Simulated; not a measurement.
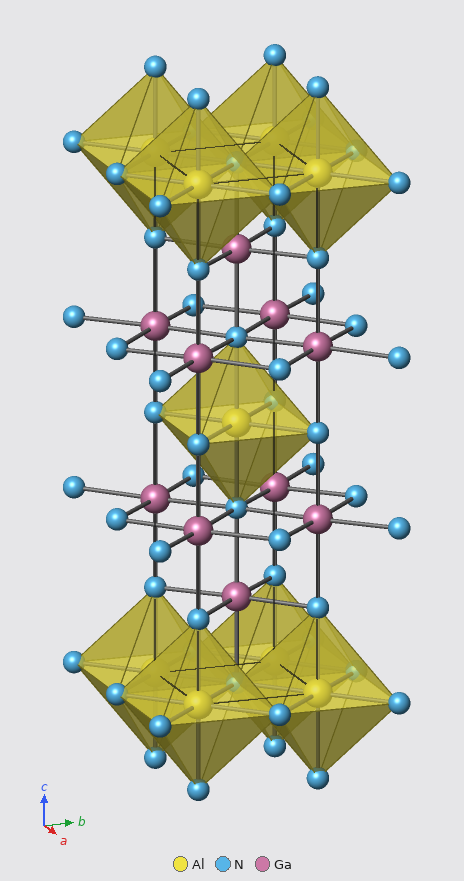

Crystal structure, polyhedral style, seen slightly off an axis. The lines enclose the conventional unit cell; boundary atoms appear with their images. Some atoms of the next cells are drawn as well.

AlGa₂N₃, space group I4/mmm (No. 139), a = 2.941 Å, b = 2.941 Å, c = 12.506 Å, α = 90.00°, β = 90.00°, γ = 90.00°. The initial geometry was a structure type filled with these elements by a generator (whether the compound takes this form wasn't checked). Earlier steps of the study, as a rule a relaxation of our own, may have changed the cell and positions, so they can lie some per cent off the listed ones. A calculation with the program used it as input.

This one geometry was computed with an electronic-structure code (DFT, plane waves, PAW) at five levels of theory: PBE with spin-orbit coupling, r2SCAN, PBE, PBE0 and HSE06. It was relaxed beforehand with r2SCAN.

Which level gives the highest pressure at this volume, and what does that say about its equilibrium volume?

Answer. Highest: PBE with spin-orbit coupling (7.7 GPa) and PBE (7.7 GPa), which points to the largest equilibrium volume. Lowest, with the smallest volume: PBE0 (-1.6 GPa) and HSE06 (-1.5 GPa). Levels within 0.5 GPa of each other can't be told apart.

How does the band gap change with the level of theory?

Answer. PBE with spin-orbit coupling: a gap of 1.39 eV, indirect; PBE: a gap of 1.40 eV, indirect; r2SCAN: a gap of 1.95 eV, indirect; HSE06: a gap of 2.67 eV, indirect; PBE0: a gap of 3.38 eV, indirect.

Collect the results in a table.

Answer.
| level | cutoff (eV) | k-mesh of the run's cell | gap (eV) | pressure (GPa) |
| --- | --- | --- | --- | --- |
| PBE with spin-orbit coupling | 420 | 12×12×12 | 1.39 | 7.7 |
| r2SCAN | 500 | 12×12×12 | 1.95 | 0.0 |
| PBE | 420 | 12×12×12 | 1.40 | 7.7 |
| PBE0 | 420 | 8×8×8 | 3.38 | -1.6 |
| HSE06 | 420 | 8×8×8 | 2.67 | -1.5 |

Gaps are taken on the k-mesh, the band path or extra points of each run.

Timing: 5 timed runs behind this (inputs of 6 atoms) needed 6.7 s to 2.9 min of wall time each (median 42 s), on 2 threads of AMD EPYC 7R13 (Zen 3), plus one NVIDIA H100 GPU for 3 of the runs. Among them: PBE band structure, 6.7 s on 2 threads; r2SCAN single point, 11 s on 2 threads; PBE0 single point, 2.2 min on one NVIDIA H100 GPU, with 2 threads; HSE06 single point, 2.9 min on one NVIDIA H100 GPU, with 2 threads. This isn't a like-for-like benchmark. The hosts were shared with other jobs. The program was a development build.
